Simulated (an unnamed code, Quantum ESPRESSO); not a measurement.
# 1T-GeS2, 1 layer: simulated STM images, part 3 of 4

Wanted: constant-height and constant-current maps of 1T-GeS2, 1 layer.

Quantum ESPRESSO 7.5; plane-wave DFT, PBE, GBRV ultrasoft pseudopotentials; geometry and cross-check by the unnamed code with PAW datasets.

So far. Step 2 (Geometry from the unnamed code): The relaxation lowers the energy by 1100 meV an atom. Step 4 (Potential by pp.x): The vacuum is flat to 0.1 meV/Å, so its level is well defined. Inside the slab the curve depends on the local part of the pseudopotentials; only the vacuum level has a meaning of its own.

## (6) States from -1 to 0 eV

Level of this step: Tersoff-Hamann image from the integrated local DOS; plane-wave DFT, PBE, GBRV ultrasoft pseudopotentials (Quantum ESPRESSO).

plot_num = 10 sums |ψ|² between emin and emax. In the Tersoff-Hamann picture the current is taken as proportional to this sum, best at low bias; filled states show at negative sample bias.

ildos0.in

```
&inputpp
  prefix = 'nscf'
  outdir = './out'
  filplot = 'ildos0.dat'
  plot_num = 10
  emin = -2.9293
  emax = -1.9293
/
```

On the command line:

```bash
$ OMP_NUM_THREADS=1 mpirun -n 2 pp.x -in ildos0.in > ildos0.out
```

Numbers of over 12 decimals in the logs are rounded to 6 here.

The program printed:

```text
[banner, memory and clock lines left out]
Program POST-PROC v.7.5 starts

          URL

     ./out/nscf.save/

     IMPORTANT: XC functional enforced from input :
     Exchange-correlation= PBE
                           (   1   4   3   4   0   0   0)
     Any further DFT definition will be discarded
     Please, verify this is what you really want

     negative rho (up, down):  4.134E-05 0.000E+00

     Calling punch_plot, plot_num =  10
     Writing data to file  ildos0.dat
     Message from routine chdens:
     namelist plot not found or invalid, exiting
```

This step gave:

* corrugation, -1 to 0 eV, current set at 2.5 Å: 0.8958 Å
* corrugation, -1 to 0 eV, current set at 3.5 Å: 0.4430 Å
* decay constant κ of the states from -1 to 0 eV (the density falls as exp(−2κz)): 1.510 Å⁻¹

Window -1 to 0 eV. Planar mean of the window's density against height over the top atom:

| height over the top atom (Å) | planar mean of the window's density (e/Å³) |
| --- | --- |
| 1.50 | 0.00352 |
| 1.70 | 0.00193 |
| 1.90 | 0.00106 |
| 2.10 | 5.8e-4 |
| 2.30 | 3.2e-4 |
| 2.50 | 1.7e-4 |
| 2.70 | 9.5e-5 |
| 2.90 | 5.2e-5 |
| 3.10 | 2.8e-5 |
| 3.30 | 1.6e-5 |
| 3.50 | 8.5e-6 |
| 3.70 | 4.7e-6 |
| 3.90 | 2.5e-6 |
| 4.10 | 1.4e-6 |
| 4.30 | 7.5e-7 |
| 4.50 | 4.1e-7 |
| 4.70 | 2.4e-7 |
| 4.90 | 1.4e-7 |

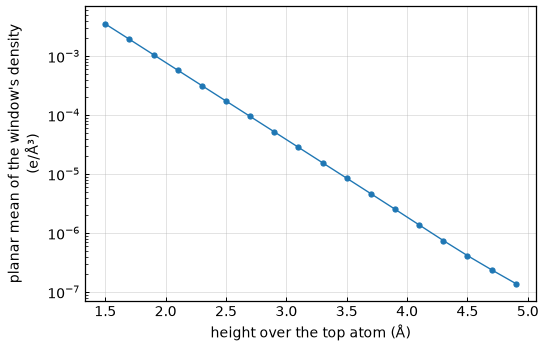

Planar mean of the window's density against height over the top atom.

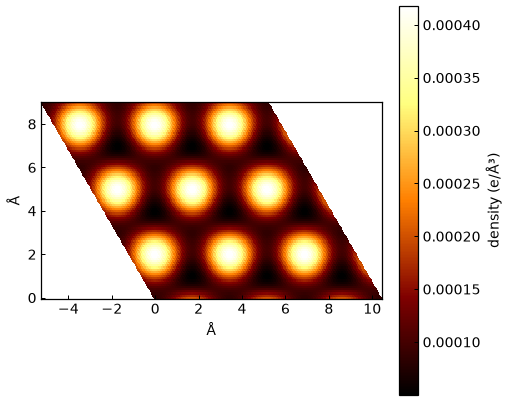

Density over a1 and a2. Window -1 to 0 eV about the Fermi level; constant height, 2.5 Å over the top atom. The cell is repeated, with its origin at the lower left corner.

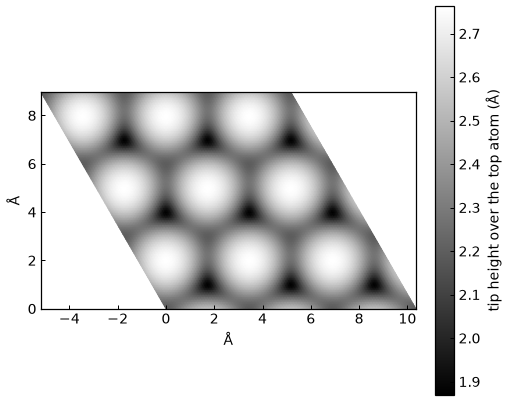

Tip height over the top atom over a1 and a2. Window -1 to 0 eV about the Fermi level; constant current, set by the mean density at 2.5 Å. The cell is repeated, with its origin at the lower left corner.

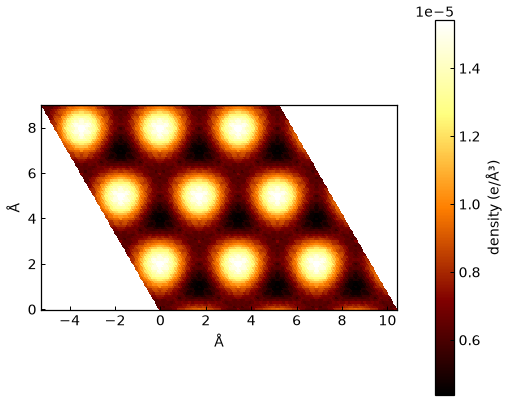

Density over a1 and a2. Window -1 to 0 eV about the Fermi level; constant height, 3.5 Å over the top atom. The cell is repeated, with its origin at the lower left corner.

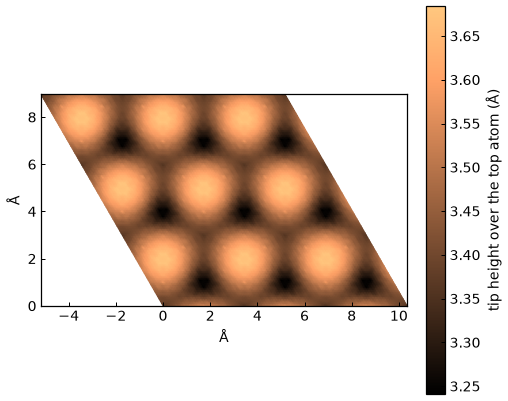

Tip height over the top atom over a1 and a2. Window -1 to 0 eV about the Fermi level; constant current, set by the mean density at 3.5 Å. The cell is repeated, with its origin at the lower left corner.

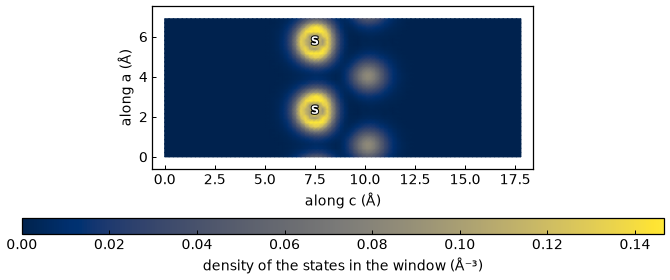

Density of the states in the window in the ca plane at fractional y = 0.333, with atoms of S within 0.2 Å of it.

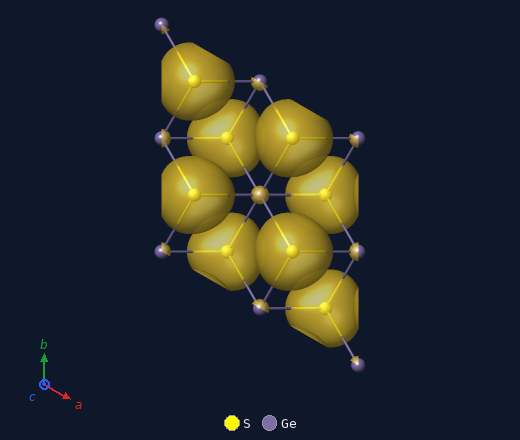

Surface of density of the states in the window = 0.042 Å⁻³, which holds about 70 % of the integral of its size. 2×2×1 cells are drawn.

Shared out to the nearest atoms, the density of the states in the window has 92 % on S; its largest share on one atom is 46 % (S3), and it takes 2 of the 3 atoms to pass 80 %.

## (7) States from 0 to 1 eV

ildos1.in

```
&inputpp
  prefix = 'nscf'
  outdir = './out'
  filplot = 'ildos1.dat'
  plot_num = 10
  emin = -1.9293
  emax = -0.9293
/
```

On the command line:

```bash
$ OMP_NUM_THREADS=1 mpirun -n 2 pp.x -in ildos1.in > ildos1.out
```

Read from the output:

| Quantity | Value |
| --- | --- |
| corrugation, 0 to 1 eV, current set at 2.5 Å | 0.4036 Å |
| corrugation, 0 to 1 eV, current set at 3.5 Å | 0.4540 Å |
| decay constant κ of the states from 0 to 1 eV (the density falls as exp(−2κz)) | 1.512 Å⁻¹ |

Window 0 to 1 eV. Planar mean of the window's density against height over the top atom:

| height over the top atom (Å) | planar mean of the window's density (e/Å³) |
| --- | --- |
| 1.50 | 6.1e-4 |
| 1.70 | 3.5e-4 |
| 1.90 | 2.0e-4 |
| 2.10 | 1.1e-4 |
| 2.30 | 6.2e-5 |
| 2.50 | 3.5e-5 |
| 2.70 | 1.9e-5 |
| 2.90 | 1.1e-5 |
| 3.10 | 5.8e-6 |
| 3.30 | 3.1e-6 |
| 3.50 | 1.7e-6 |
| 3.70 | 9.3e-7 |
| 3.90 | 5.0e-7 |
| 4.10 | 2.7e-7 |
| 4.30 | 1.5e-7 |
| 4.50 | 8.1e-8 |
| 4.70 | 4.5e-8 |
| 4.90 | 2.5e-8 |

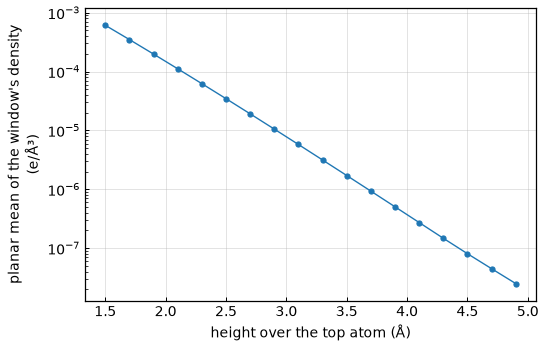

Planar mean of the window's density, plotted against height over the top atom.

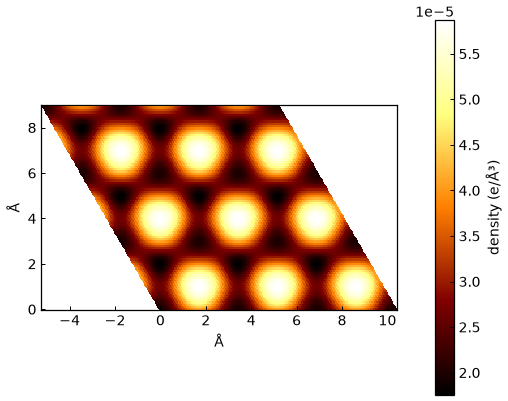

Density over a1 and a2. Window 0 to 1 eV about the Fermi level; constant height, 2.5 Å over the top atom. The cell is repeated, with its origin at the lower left corner.

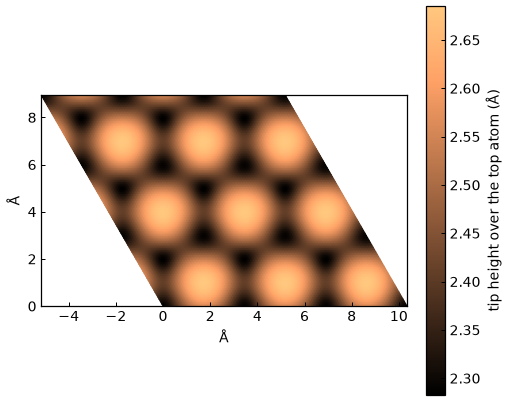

Tip height over the top atom over a1 and a2. Window 0 to 1 eV about the Fermi level; constant current, set by the mean density at 2.5 Å. The cell is repeated, with its origin at the lower left corner.

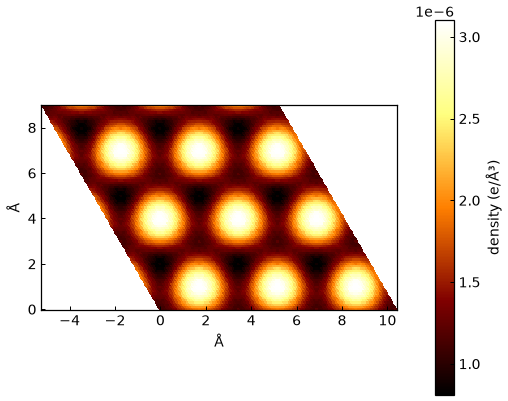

Density over a1 and a2. Window 0 to 1 eV about the Fermi level; constant height, 3.5 Å over the top atom. The cell is repeated, with its origin at the lower left corner.

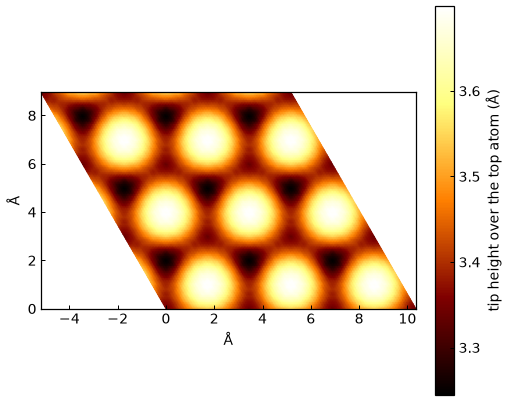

Tip height over the top atom over a1 and a2. Window 0 to 1 eV about the Fermi level; constant current, set by the mean density at 3.5 Å. The cell is repeated, with its origin at the lower left corner.

## (8) Image for the window -0.3 to 0 eV

ildos2.in

```
&inputpp
  prefix = 'nscf'
  outdir = './out'
  filplot = 'ildos2.dat'
  plot_num = 10
  emin = -2.2293
  emax = -1.9293
/
```

On the command line:

```bash
$ OMP_NUM_THREADS=1 mpirun -n 2 pp.x -in ildos2.in > ildos2.out
```

Window -0.3 to 0 eV. The planar mean of the window's density stays at 0 e/Å³ for height over the top atom from 1.5 to 4.9 Å.

The density is 0 e/Å³ all over the map of a1 and a2.

## (9) Image for the window 0 to 2.2 eV

ildos3.in

```
&inputpp
  prefix = 'nscf'
  outdir = './out'
  filplot = 'ildos3.dat'
  plot_num = 10
  emin = -1.9293
  emax = 0.2707
/
```

On the command line:

```bash
$ OMP_NUM_THREADS=1 mpirun -n 2 pp.x -in ildos3.in > ildos3.out
```

Read from the output:

* corrugation, 0 to 2.2 eV, current set at 2.5 Å: 0.05390 Å
* corrugation, 0 to 2.2 eV, current set at 3.5 Å: 0.08944 Å
* decay constant κ of the states from 0 to 2.2 eV (the density falls as exp(−2κz)): 1.240 Å⁻¹

Window 0 to 2.2 eV. Table of planar mean of the window's density by height over the top atom:

| height over the top atom (Å) | planar mean of the window's density (e/Å³) |
| --- | --- |
| 1.50 | 0.00311 |
| 1.70 | 0.00177 |
| 1.90 | 0.00102 |
| 2.10 | 5.8e-4 |
| 2.30 | 3.4e-4 |
| 2.50 | 2.0e-4 |
| 2.70 | 1.2e-4 |
| 2.90 | 7.0e-5 |
| 3.10 | 4.2e-5 |
| 3.30 | 2.6e-5 |
| 3.50 | 1.6e-5 |
| 3.70 | 9.8e-6 |
| 3.90 | 6.1e-6 |
| 4.10 | 3.9e-6 |
| 4.30 | 2.5e-6 |
| 4.50 | 1.6e-6 |
| 4.70 | 1.0e-6 |
| 4.90 | 6.7e-7 |

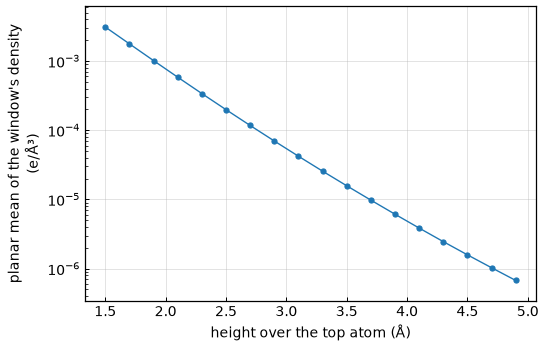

Planar mean of the window's density, plotted against height over the top atom.

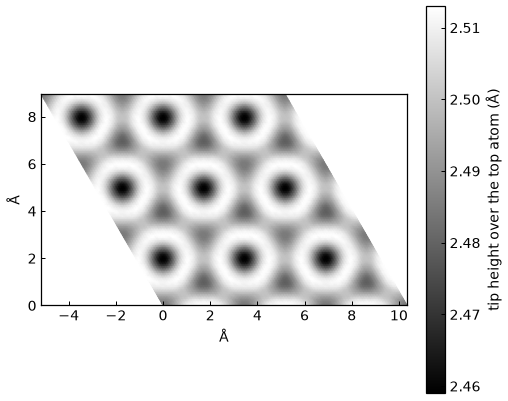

Tip height over the top atom over a1 and a2. Window 0 to 2.2 eV about the Fermi level; constant current, set by the mean density at 2.5 Å. The cell is repeated, with its origin at the lower left corner.

## (10) Cross-check with the unnamed code

A second code with its own PAW datasets, on the same atoms.

Level of this step: plane-wave DFT, PBE, unnamed-code PAW (unnamed code).

input.yaml

```yaml
crystal:
  lattice:
    - [3.45, 0.0, 0.0]
    - [-1.725, 2.9877876431, 0.0]
    - [0.0, 0.0, 17.788854382]
  atoms:
    - { symbol: S, position: [0.6666666667, 0.3333333333, 0.421589892] }
    - { symbol: Ge, position: [0.0, 0.0, 0.5] }
    - { symbol: S, position: [0.3333333333, 0.6666666667, 0.578410108] }
kpoints:
  mp_grid: { grid: [24, 24, 1] }
hamiltonian:
  xc: pbe
scf:
  occupations: { method: fermi_dirac, width: 0.05 }
  convergence: { dr2_threshold: 1.0e-08 }
output:
  band_densities:
    - { e_range: [-1.0, 0.0] }
    - { e_range: [0.0, 1.0] }
    - { e_range: [-0.3, 0.0] }
    - { e_range: [0.0, 2.2] }
  write_potential: true
  write_density: true
  volumetric_format: npy
```

On the command line:

```bash
$ dft run input.yaml --threads 2 --pin off --max-ram 4096MiB --backend cpu --events-out ev --progress --plain --runs-dir out
```

The program printed:

```text
[...]
Crystal: 3 atoms, lattice volume = 183.365 Å³
Basis set: ecut = 420 eV, 3551 PW (Γ)
Bands: 17, of which v1, the nominal top of the filled ones, is band 13 counted from 1 (12 counted from 0)
Symmetry: 12 space group operations
[...]
k-points: 61 of 576
[...]
SCF iter   1: F=—  HF=-6099.707641 eV  |F-HF|=—  |Δ(HF+E_count)|=         —  Δρ=1.28e-3  dr2=9.66e-3  ethr=1.77e-3  ⟨swp⟩=7.2  Hψ=6506  notcnv=0
[...]
SCF iter   8: F=-6099.709501 eV  HF=-6099.709501 eV  |F-HF|=1.00e-9  |Δ(HF+E_count)|=   1.04e-8  Δρ=5.79e-7  dr2=1.37e-9  ethr=3.85e-11  ⟨swp⟩=4.9  Hψ=3421  notcnv=0
SCF 1 converged in 8 iterations: F = -6099.709501 eV  dr2 = 1.37e-9
[...]
WARN: The output density's exchange-correlation potential varies sharply where the density is thin. Do not read a vacuum level from v_tot or v_xc, or from such a field of the output density. On a cell that repeats whose density bears no net charge and no dipole along the vacuum's axis use v_es (v_loc + v_h of the components); under efield.dipole_correction with no amplitude use v_es + v_field, which holds any externa [...]
SCF converged after 8 iterations
Free energy (F): -6099.709501 eV
[...]
Internal energy: -6099.709477 eV  (E = F + TS)
E sigma→0 (E₀):  -6099.709489 eV
Entropy (-TS):   -0.000025 eV (-0.008 meV/atom)
Fermi energy:    -1.902508 eV
[...]
--- Band table (eV; the first three rows and the last of 61) ---
  k-point 0: bands = [... 9 lower, -2.8499, -2.8499, -2.4999, -2.4999, -0.0993, 1.6915, 2.5688, 2.5688]
  k-point 1: bands = [... 9 lower, -3.1092, -2.9668, -2.5671, -2.4341, 0.0276, 1.8254, 2.5437, 2.6186]
  k-point 2: bands = [... 9 lower, -3.3861, -3.2006, -2.8317, -2.3474, 0.2765, 2.0822, 2.6057, 2.7612]
  k-point 60: bands = [... 9 lower, -6.5788, -6.2023, -3.2109, -3.2109, -0.1747, 3.8357, 3.8357, 4.9451]
--- Band densities, each state counted as filled ---
  window                                       electrons  max residual (eV)  cut levels
  e_range: [-1, 0]                              1.711806             1.4e-5           0
  e_range: [0, 1]                               0.364583             4.3e-4           0
  e_range: [-0.3, 0]                            0.000000                  -           0
  e_range: [0, 2.2]                             1.791667             4.7e-4           0
```

The job ended after 5.9 s (2 threads; peak memory 0.53 GiB).

Read from the output:

* free energy: -6099.7095 eV
* Fermi energy: -1.903 eV
* gap by band count: 0.7439 eV
* corrugation, -1 to 0 eV, current set at 2.5 Å: 0.8561 Å
* corrugation, -1 to 0 eV, current set at 3.5 Å: 0.4029 Å
* decay constant κ of the states from -1 to 0 eV (the density falls as exp(−2κz)): 1.499 Å⁻¹
* apparent barrier height (κ/0.512)², -1 to 0 eV: 8.560 eV
* corrugation, 0 to 1 eV, current set at 2.5 Å: 0.4028 Å
* corrugation, 0 to 1 eV, current set at 3.5 Å: 0.4587 Å
* decay constant κ of the states from 0 to 1 eV (the density falls as exp(−2κz)): 1.526 Å⁻¹
* apparent barrier height (κ/0.512)², 0 to 1 eV: 8.867 eV
* corrugation, 0 to 2.2 eV, current set at 2.5 Å: 0.05514 Å
* corrugation, 0 to 2.2 eV, current set at 3.5 Å: 0.08037 Å
* decay constant κ of the states from 0 to 2.2 eV (the density falls as exp(−2κz)): 1.160 Å⁻¹

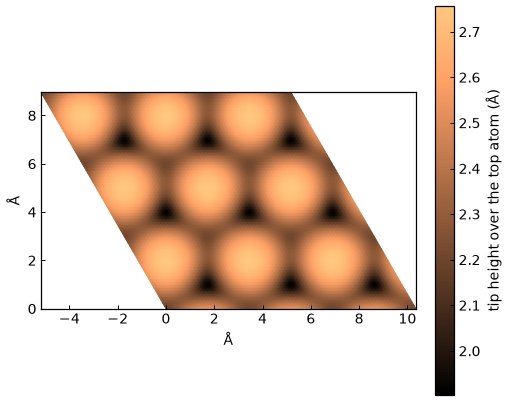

Tip height over the top atom over a1 and a2. Window -1 to 0 eV about the Fermi level; constant current, set by the mean density at 2.5 Å. The cell is repeated, with its origin at the lower left corner.

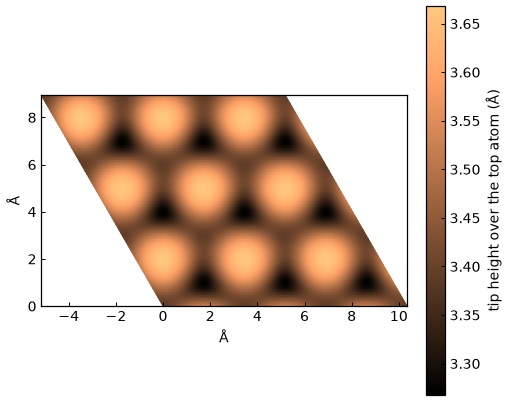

Tip height over the top atom over a1 and a2. Window -1 to 0 eV about the Fermi level; constant current, set by the mean density at 3.5 Å. The cell is repeated, with its origin at the lower left corner.

[end of part 3 of 4]

[Logs are printed without paths, hosts, clocks, repeated set-up lines and the standing remarks that a program may print on its own settings, such as how far it seeks lower states.]

[Hosts, paths, dates, database ids (printed as entryN), source tags and the programs' standing remarks are cut or masked in the printed files.]

[Maps of the electrostatic potential energy from the unnamed code leave out the sawtooth potential of an applied field or a dipole correction, so their vacuum need not be flat; planar profiles and work functions include it.]
